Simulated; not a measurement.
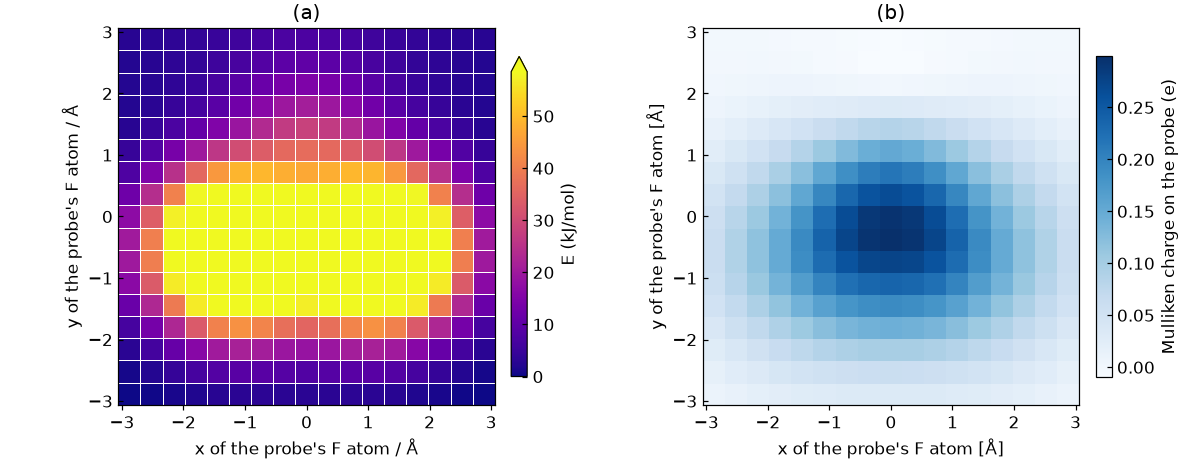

OSe₂ (SMILES o1[se][se]1) with the probe HF. The probe is moved over a plane parallel to the molecule's main plane, 2.30 Å above it. The first coordinate is: x of the probe's F atom; the second: y of the probe's F atom. Nothing is relaxed (molecule and probe rigid, the probe upright with F nearest the plane). Grid: 17 × 17 points; 153 points were computed and 136 follow by symmetry. Points are written as (first, second). All energies are given in kJ/mol relative to the lowest grid point. The calculation used RHF/def2-SVPD.

Panel (a) is the energy and panel (b) the computed Mulliken charge on the probe on the same grid.

In the figure: one coloured cell a grid point, one colour for all values above the top of the scale.

**How does the Mulliken charge on the probe vary over the map, and what is it at the lowest grid point?**

Leaving out the highest fifth of the energies, it runs from −0.01 e at (0.00 Å, 2.52 Å) to 0.27 e at (0.00 Å, 0.36 Å). At the lowest grid point, (−2.88 Å, −2.88 Å), it is 0.01 e. That point lies on the edge of the scan.

Time and hardware: the run behind this (5 atoms in its input) took 16 min (wall time) on one thread of Arm Neoverse V2. Command: `dft run input.yaml --threads 1 --pin off --max-ram 2560MiB --backend cpu --events-out ev --progress --plain --runs-dir out`. The host was shared with other jobs. The program was a development build.
